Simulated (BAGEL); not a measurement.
# SiNH4F (SMILES N[SiH2]F) at HF/6-31G(d) (density fitting with qzvpp-jkfit, spherical functions)

What is the vertical singlet–triplet gap of SiNH4F at HF/6-31G* (density fitting with qzvpp-jkfit, spherical functions)? 

The calculation is run with BAGEL 1.2.2.

### Step 1. The structure to begin with

SiNH4F has 7 atoms, charge 0, and is taken as a singlet. As SMILES, `N[SiH2]F`. The shape is that of a PBE0-D4/def2-TZVP optimisation. This is one conformer, not always the lowest.

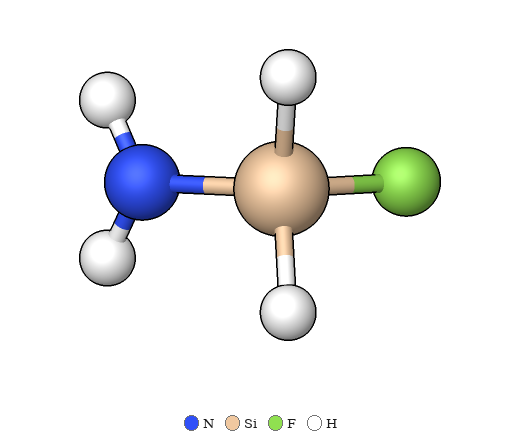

Viewed from a chosen angle; nitrogen blue, silicon light orange, fluorine green, hydrogen white.

### Step 2. The energy at HF/6-31G(d) (density fitting with qzvpp-jkfit, spherical functions)

Input file input.json:

```json
{ "bagel": [

{
  "title": "molecule",
  "basis": "6-31gs.json",
  "df_basis": "qzvpp-jkfit",
  "angstrom": "true",
  "geometry": [
    { "atom": "N", "xyz": [   -0.761500,    0.339000,   -0.625200 ] },
    { "atom": "Si", "xyz": [    0.531100,   -0.115700,    0.373400 ] },
    { "atom": "F", "xyz": [    0.515100,   -1.653900,    0.829800 ] },
    { "atom": "H", "xyz": [   -0.786600,    0.105100,   -1.603600 ] },
    { "atom": "H", "xyz": [   -1.682200,    0.513500,   -0.258400 ] },
    { "atom": "H", "xyz": [    0.455900,    0.676200,    1.620700 ] },
    { "atom": "H", "xyz": [    1.789400,    0.068000,   -0.382300 ] }
  ]
},
{
  "title": "hf"
},
{
  "title": "print",
  "file": "orbitals.molden",
  "orbitals": "true"
}

]}
```

The basis set 6-31G* is read from a file made from the Basis Set Exchange's data (not shown).

On the command line:

```bash
$ BAGEL_NUM_THREADS=1 BAGEL input.json > input.out
```

The log of the run:

```text
* using 1 threads per process

  ===============================================================
  ===============================================================

  *** Geometry ***

  { "atom" : "N", "xyz" : [     -1.439026,      0.640617,     -1.181457 ] },
  { "atom" : "Si", "xyz" : [      1.003634,     -0.218641,      0.705624 ] },
  { "atom" : "F", "xyz" : [      0.973398,     -3.125418,      1.568095 ] },
  { "atom" : "H", "xyz" : [     -1.486459,      0.198610,     -3.030365 ] },
  { "atom" : "H", "xyz" : [     -3.178897,      0.970374,     -0.488305 ] },
  { "atom" : "H", "xyz" : [      0.861526,      1.277833,      3.062679 ] },
  { "atom" : "H", "xyz" : [      3.381476,      0.128501,     -0.722442 ] },

  Number of auxiliary basis functions:      354

  Since a DF basis is specified, we compute 2- and 3-index integrals:
    o Being stored without compression. Storage requirement is 0.008 GB

  Number of basis functions:       54
  Number of electrons      :       34

    * METHOD: MOLECULE                             0.10

  *** RHF ***

  === Nuclear Repulsion ===
   118.5879466640

      * DIIS with orbital gradients will be used.

  === RHF iteration (6-31gs.json) ===
      0       -445.00296492          0.03057923           0.02
      1       -445.14980448          0.01752056           0.02
      2       -445.21565892          0.00161871           0.02
      3       -445.21641035          0.00040694           0.02
      4       -445.21644824          0.00008276           0.02
      5       -445.21645044          0.00001351           0.02
      6       -445.21645055          0.00000365           0.02
      7       -445.21645055          0.00000093           0.02
      8       -445.21645056          0.00000018           0.02
      9       -445.21645056          0.00000005           0.02
     10       -445.21645056          0.00000002           0.02
     11       -445.21645056          0.00000001           0.02
    * SCF iteration converged.

    * Permanent dipole moment:
           (    0.489399,    -0.440685,     0.459766) a.u.

    * METHOD: HF                                   0.30

    * METHOD: PRINT                                0.01

  ===============================================================
```

Run time: 0.54 s. Hardware: 1 thread of Arm Neoverse V1, shared host; peak memory 0.082 GiB.

### Step 3. The triplet, same level

Input file job.json:

```json
{ "bagel" : [

{
  "title" : "molecule",
  "basis" : "6-31gs.json",
  "df_basis" : "qzvpp-jkfit",
  "angstrom" : true,
  "geometry" : [
    { "atom" : "N", "xyz" : [   -0.761500,    0.339000,   -0.625200 ] },
    { "atom" : "Si", "xyz" : [    0.531100,   -0.115700,    0.373400 ] },
    { "atom" : "F", "xyz" : [    0.515100,   -1.653900,    0.829800 ] },
    { "atom" : "H", "xyz" : [   -0.786600,    0.105100,   -1.603600 ] },
    { "atom" : "H", "xyz" : [   -1.682200,    0.513500,   -0.258400 ] },
    { "atom" : "H", "xyz" : [    0.455900,    0.676200,    1.620700 ] },
    { "atom" : "H", "xyz" : [    1.789400,    0.068000,   -0.382300 ] }
  ]
},
{ "title" : "uhf", "nopen" : 2 },
{ "title" : "print", "file" : "orbitals.molden", "orbitals" : true }

]}
```

The basis set 6-31G* is read from a file made from the Basis Set Exchange's data (not shown).

On the command line:

```bash
$ BAGEL_NUM_THREADS=1 BAGEL job.json > job.out
```

The log of the run:

```text
* using 1 threads per process

  ===============================================================
  ===============================================================

  *** Geometry ***

  { "atom" : "N", "xyz" : [     -1.439026,      0.640617,     -1.181457 ] },
  { "atom" : "Si", "xyz" : [      1.003634,     -0.218641,      0.705624 ] },
  { "atom" : "F", "xyz" : [      0.973398,     -3.125418,      1.568095 ] },
  { "atom" : "H", "xyz" : [     -1.486459,      0.198610,     -3.030365 ] },
  { "atom" : "H", "xyz" : [     -3.178897,      0.970374,     -0.488305 ] },
  { "atom" : "H", "xyz" : [      0.861526,      1.277833,      3.062679 ] },
  { "atom" : "H", "xyz" : [      3.381476,      0.128501,     -0.722442 ] },

  Number of auxiliary basis functions:      354

  Since a DF basis is specified, we compute 2- and 3-index integrals:
    o Being stored without compression. Storage requirement is 0.008 GB

  Number of basis functions:       54
  Number of electrons      :       34

    * METHOD: MOLECULE                             0.10

  *** Open-shell HF ***

  === Nuclear Repulsion ===
   118.5879466640

      * DIIS with orbital gradients will be used.

  === UHF iteration (6-31gs.json) ===
      0       -444.50505108          0.06632135           0.04
      1       -444.60320405          0.06879411           0.03
      2       -444.88789705          0.03351162           0.03
      3       -444.96308093          0.00301390           0.03
      4       -444.96532840          0.00133557           0.03
      5       -444.96594040          0.00069120           0.03
      6       -444.96615832          0.00033784           0.03
      7       -444.96624860          0.00018132           0.03
      8       -444.96629710          0.00009254           0.03
      9       -444.96631368          0.00004100           0.03
     10       -444.96631797          0.00002223           0.03
     11       -444.96631917          0.00001392           0.03
     12       -444.96631959          0.00000699           0.03
     13       -444.96631966          0.00000276           0.03
     14       -444.96631967          0.00000169           0.03
     15       -444.96631967          0.00000071           0.03
     16       -444.96631967          0.00000031           0.03
     17       -444.96631967          0.00000019           0.03
     18       -444.96631967          0.00000014           0.03
     19       -444.96631967          0.00000009           0.03
     20       -444.96631967          0.00000005           0.03
     21       -444.96631967          0.00000003           0.03
     22       -444.96631967          0.00000002           0.03
     23       -444.96631967          0.00000000           0.03
    * SCF iteration converged.

    * S^2 (UHF) is 2.0073

    * Permanent dipole moment:
           (    0.212841,    -0.796508,     0.383817) a.u.

    * METHOD: UHF                                  0.90

    * METHOD: PRINT                                0.01

  ===============================================================
```

Run time: 1.1 s. Hardware: 1 thread of Arm Neoverse V1, shared host; peak memory 0.082 GiB.

### Step 4. Results

Level: HF/6-31G* (density fitting with qzvpp-jkfit, spherical functions).

```
                                        quantity          value
                           singlet: total energy  -445.21645 Eh
                          singlet: dipole moment         2.04 D
                            singlet: HOMO energy      -11.64 eV
                            singlet: LUMO energy        4.64 eV
                          singlet: HOMO–LUMO gap       16.28 eV
                           triplet: total energy  -444.96632 Eh
                          triplet: dipole moment         2.31 D
                                   triplet: ⟨S²⟩          2.007
vertical energy of the triplet above the singlet       6.806 eV
```

**Reading.** At this shape the triplet lies 6.81 eV (157 kcal/mol) above the singlet.
